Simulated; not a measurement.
## What a change does: single-point calculation on Yb

System: Yb (Fm-3m, 1 atom in the cell).
Method of the first run: DFT PBE, scalar-relativistic, plane waves, PAW, no spin polarisation.

Text and figures count atoms from 1; the logs count them from 0 in places.

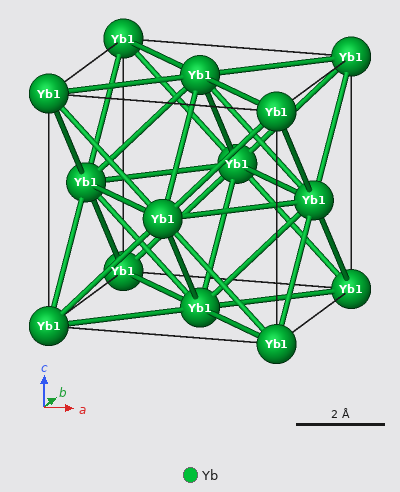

Fig. 1: The input geometry (ball-and-stick view of the cell 4 times as large as that of the calculation, set on its symmetry axes, seen slightly off an axis; atoms are numbered from 1 in the order of the input). Near neighbours in the crystal (not all of them lie inside the picture): Yb has 12 Yb at 3.88 Å.

### The input, the first run
```yaml
crystal:
  lattice:
    - [0.0, 2.745, 2.745]
    - [2.745, 0.0, 2.745]
    - [2.745, 2.745, 0.0]
  atoms:
    - { symbol: Yb, position: [0.0, 0.0, 0.0] }
basis:
  ecutwfc: 600
  ecutrho_ratio: 5
kpoints:
  mp_grid: { grid: [14, 14, 14] }
hamiltonian:
  xc: pbe
scf:
  occupations: { method: gaussian, width: 0.05 }
output:
  forces: true
  stress: true
  eigenvalues: true
```

Hardware: 2 threads of an Arm (aarch64) CPU, shared host.

### Output, shortened to warnings, some set-up lines, iterations and results (the first run)
```
Basis set: ecut = 600 eV, 1411 PW (Γ), exchange–correlation on 72×72×72 points (8 copies of the dense FFT grid, shifted against one another)
Symmetry: 48 space group operations
k-points: 104 of 2744
Initial density: superposition of atomic densities (neutral atoms: chi_scale 0, normalization atom), corrected by the library's trained network
[...]
SCF iter   1: F=—  HF=-13794.997323 eV  |F-HF|=—  |Δ(HF+E_count)|=         —  Δρ=1.06e-2  dr2=4.06e-2  ethr=1.77e-3  ⟨swp⟩=5.3  Hψ=8425  notcnv=0
SCF iter   2: F=—  HF=-13794.986034 eV  |F-HF|=—  |Δ(HF+E_count)|=   1.13e-2  Δρ=3.48e-3  dr2=5.02e-3  ethr=1.69e-4  ⟨swp⟩=2.2  Hψ=3542  notcnv=0
SCF iter   3: F=—  HF=-13794.984078 eV  |F-HF|=—  |Δ(HF+E_count)|=   1.96e-3  Δρ=2.01e-3  dr2=2.04e-3  ethr=2.09e-5  ⟨swp⟩=1.1  Hψ=1716  notcnv=0
SCF iter   4: F=—  HF=-13794.983035 eV  |F-HF|=—  |Δ(HF+E_count)|=   1.04e-3  Δρ=2.89e-4  dr2=5.89e-5  ethr=8.48e-6  ⟨swp⟩=2.0  Hψ=2526  notcnv=0
SCF iter   5: F=—  HF=-13794.983101 eV  |F-HF|=—  |Δ(HF+E_count)|=   6.56e-5  Δρ=2.16e-4  dr2=1.06e-5  ethr=2.45e-7  ⟨swp⟩=2.3  Hψ=2635  notcnv=0
SCF iter   6: F=—  HF=-13794.983100 eV  |F-HF|=—  |Δ(HF+E_count)|=   4.25e-7  Δρ=1.52e-4  dr2=7.69e-6  ethr=4.42e-8  ⟨swp⟩=2.0  Hψ=2914  notcnv=0
SCF iter   7: F=—  HF=-13794.983098 eV  |F-HF|=—  |Δ(HF+E_count)|=   2.10e-6  Δρ=1.49e-5  dr2=1.28e-7  ethr=3.20e-8  ⟨swp⟩=2.0  Hψ=2418  notcnv=0
SCF iter   8: F=-13794.983098 eV  HF=-13794.983098 eV  |F-HF|=7.21e-9  |Δ(HF+E_count)|=   2.87e-8  Δρ=5.11e-6  dr2=1.04e-8  ethr=4.17e-10  ⟨swp⟩=6.1  Hψ=8558  notcnv=0
SCF 1 converged in 8 iterations: F = -13794.983098 eV  dr2 = 1.04e-8
SCF converged after 8 iterations
Free energy (F): -13794.983098 eV
Harris-Foulkes:  -13794.983098 eV  (|F-HF|=7.21e-9)
Internal energy: -13794.981097 eV  (E = F + TS)
E sigma→0 (E₀):  -13794.982098 eV
Entropy (-TS):   -0.002001 eV (-2.001 meV/atom)
Fermi energy:    9.052932 eV
--- Per-component energies (eV) ---
  E_band       = -39.478442
  E_kinetic    = 350.429259
  E_local      = -6582.014698  (includes V_loc(G=0)·N_el)
  E_nonlocal   = 555.574176
  E_hartree    = 2862.673893
  E_xc         = -161.350540
  E_vxc        = -200.734809  (∫ρ·V_xc dr)
  E_paw        = -7356.928548  (= ΣΔE_a)
  E_vpaw       = 111.909588  (= ΣTr[D̂ρ^β])
  E_aug_tail   = 0.000000  (compensation charges beyond the density's cutoff)
  E_ewald      = -3463.364639
  E_smearing   = -0.002001  (= −TS)
  E_closure    = 0.000000  (closes the sum)
  Σ components = -13794.983098   (vs F -13794.983098, Δ=0.00e0)
--- Forces (eV/Å), atoms counted from 1 ---
  atom   1  Yb     0.00000000    -0.00000000     0.00000000
  max |Σ_I F_I| component: 5.75e-31 eV/Å
--- Stress (GPa, compression-positive) ---
       -2.217779       0.000000       0.000000
        0.000000      -2.217779       0.000000
        0.000000      -0.000000      -2.217779
  P = ⅓ Tr σ = -2.2178 GPa (-22.178 kbar)
```

For the second run the input was changed thus:
```diff
-    - [0.0, 2.745, 2.745]
-    - [2.745, 0.0, 2.745]
-    - [2.745, 2.745, 0.0]
+    - [0.0, 2.7314043201, 2.7314043201]
+    - [2.7314043201, 0.0, 2.7314043201]
+    - [2.7314043201, 2.7314043201, 0.0]
```

Predict how the results change.

With the same functional and potentials, the second run lies 8.2 meV per atom lower. The pressure goes from −2.22 to −2.06 GPa. The volume per atom goes from 41.37 to 40.76 Å³. The cell is scaled evenly with the atoms at fixed fractional positions, so −ΔP/Δ ln V estimates the bulk modulus midway between the two volumes: about 11 GPa. The number of SCF iterations is the same. The plane waves at Γ go from 1411 to 1363.

### Output, shortened to warnings, some set-up lines, iterations and results (the second run)
```
Basis set: ecut = 600 eV, 1363 PW (Γ), exchange–correlation on 72×72×72 points (8 copies of the dense FFT grid, shifted against one another)
Symmetry: 48 space group operations
k-points: 104 of 2744
Initial density: superposition of atomic densities (neutral atoms: chi_scale 0, normalization atom), corrected by the library's trained network
[...]
SCF iter   1: F=—  HF=-13795.005065 eV  |F-HF|=—  |Δ(HF+E_count)|=         —  Δρ=1.09e-2  dr2=4.21e-2  ethr=1.77e-3  ⟨swp⟩=5.6  Hψ=8296  notcnv=0
SCF iter   2: F=—  HF=-13794.994168 eV  |F-HF|=—  |Δ(HF+E_count)|=   1.09e-2  Δρ=3.65e-3  dr2=5.44e-3  ethr=1.75e-4  ⟨swp⟩=2.8  Hψ=3488  notcnv=0
SCF iter   3: F=—  HF=-13794.992139 eV  |F-HF|=—  |Δ(HF+E_count)|=   2.03e-3  Δρ=1.98e-3  dr2=1.98e-3  ethr=2.27e-5  ⟨swp⟩=1.1  Hψ=1746  notcnv=0
SCF iter   4: F=—  HF=-13794.991209 eV  |F-HF|=—  |Δ(HF+E_count)|=   9.30e-4  Δρ=2.96e-4  dr2=5.15e-5  ethr=8.23e-6  ⟨swp⟩=2.3  Hψ=2761  notcnv=0
SCF iter   5: F=—  HF=-13794.991271 eV  |F-HF|=—  |Δ(HF+E_count)|=   6.18e-5  Δρ=1.33e-4  dr2=4.14e-6  ethr=2.15e-7  ⟨swp⟩=2.0  Hψ=2883  notcnv=0
SCF iter   6: F=—  HF=-13794.991270 eV  |F-HF|=—  |Δ(HF+E_count)|=   8.51e-7  Δρ=6.70e-5  dr2=1.62e-6  ethr=1.72e-8  ⟨swp⟩=2.0  Hψ=2914  notcnv=0
SCF iter   7: F=—  HF=-13794.991270 eV  |F-HF|=—  |Δ(HF+E_count)|=   4.43e-7  Δρ=3.33e-5  dr2=4.30e-7  ethr=6.74e-9  ⟨swp⟩=2.0  Hψ=2451  notcnv=0
SCF iter   8: F=-13794.991269 eV  HF=-13794.991269 eV  |F-HF|=1.07e-8  |Δ(HF+E_count)|=   2.86e-7  Δρ=6.84e-6  dr2=1.91e-8  ethr=4.17e-10  ⟨swp⟩=3.7  Hψ=7522  notcnv=0
SCF 1 converged in 8 iterations: F = -13794.991269 eV  dr2 = 1.91e-8
SCF converged after 8 iterations
Free energy (F): -13794.991269 eV
Harris-Foulkes:  -13794.991269 eV  (|F-HF|=1.07e-8)
Internal energy: -13794.989389 eV  (E = F + TS)
E sigma→0 (E₀):  -13794.990329 eV
Entropy (-TS):   -0.001881 eV (-1.881 meV/atom)
Fermi energy:    9.216669 eV
--- Per-component energies (eV) ---
  E_band       = -35.525860
  E_kinetic    = 350.731961
  E_local      = -6551.422532  (includes V_loc(G=0)·N_el)
  E_nonlocal   = 555.177361
  E_hartree    = 2849.336137
  E_xc         = -161.488690
  E_vxc        = -200.918612  (∫ρ·V_xc dr)
  E_paw        = -7356.719943  (= ΣΔE_a)
  E_vpaw       = 112.247649  (= ΣTr[D̂ρ^β])
  E_aug_tail   = 0.000000  (compensation charges beyond the density's cutoff)
  E_ewald      = -3480.603682
  E_smearing   = -0.001881  (= −TS)
  E_closure    = 0.000000  (closes the sum)
  Σ components = -13794.991269   (vs F -13794.991269, Δ=0.00e0)
--- Forces (eV/Å), atoms counted from 1 ---
  atom   1  Yb     0.00000000    -0.00000000     0.00000000
  max |Σ_I F_I| component: 6.90e-31 eV/Å
--- Stress (GPa, compression-positive) ---
       -2.060788      -0.000000       0.000000
        0.000000      -2.060788       0.000000
       -0.000000      -0.000000      -2.060788
  P = ⅓ Tr σ = -2.0608 GPa (-20.608 kbar)
```

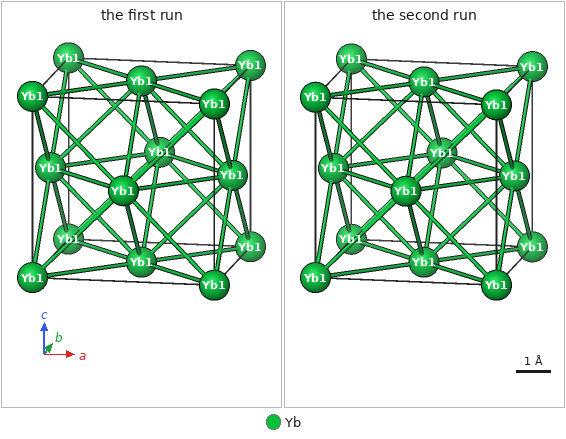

Fig. 2: The two input geometries at one scale (ball-and-stick view of the cell 4 times as large as that of the calculation, set on its symmetry axes, seen slightly off an axis). No atom moves by more than 0.005 Å relative to the cell. Cell: a = b = c 5.490 → 5.463 Å (−0.5 %). Volume −1.5 %. Among the contacts that change: Yb1–Yb1 3.882 → 3.863 Å.

### The two runs side by side

| quantity | the first run | the second run |
| --- | --- | --- |
| outcome | converged | converged |
| free energy per atom (eV) | −13794.9831 | −13794.9913 |
| energy per atom, smearing taken to zero (eV) | −13794.9821 | −13794.9903 |
| gap on the mesh (eV) | 0.00 | 0.00 |
| pressure (GPa) | −2.22 | −2.06 |
| volume per atom (Å³) | 41.37 | 40.76 |
| largest force (eV/Å) | 0.000 | 0.000 |
| SCF iterations | 8 | 8 |
| irreducible k-points | 104 | 104 |
| plane waves at Γ | 1411 | 1363 |
| wall time (shared host) | 3.6 s | 3.1 s |
